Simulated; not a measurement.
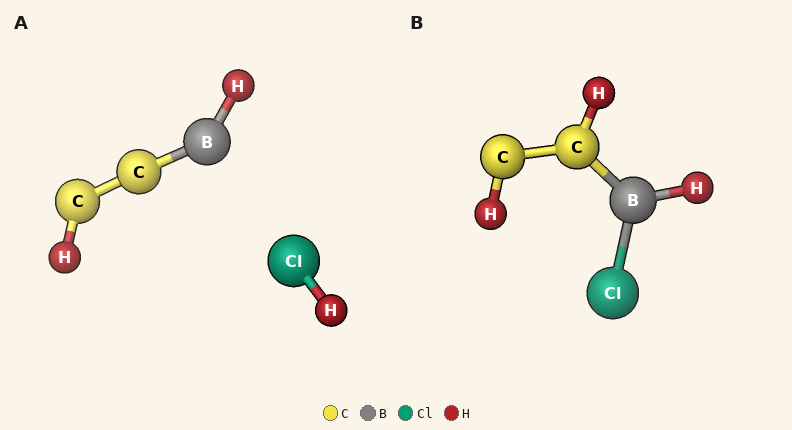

2 stationary structures of one formula. The species has charge −1 and is a spin singlet. Geometries: PBE0-D4/def2-TZVPD. Electronic energies: RHF-CCSD(T) (frozen core)/def2-TZVPPD, without zero-point energy. No frequency run is at hand to confirm each as a minimum. Each is one conformer, not always the lowest.

Question: Rank them by energy, lowest first.

Answer: B is lowest (Cs); A lies 68.4 kcal/mol above it (Cs).

Run times: of two timed runs behind this (CCSD(T)/def2-TZVPPD; inputs of 7 atoms), the shorter took 78 s of wall time and the longer 80 s, on 2 threads of Arm Neoverse V2. The hosts were shared, and the program was a development build.
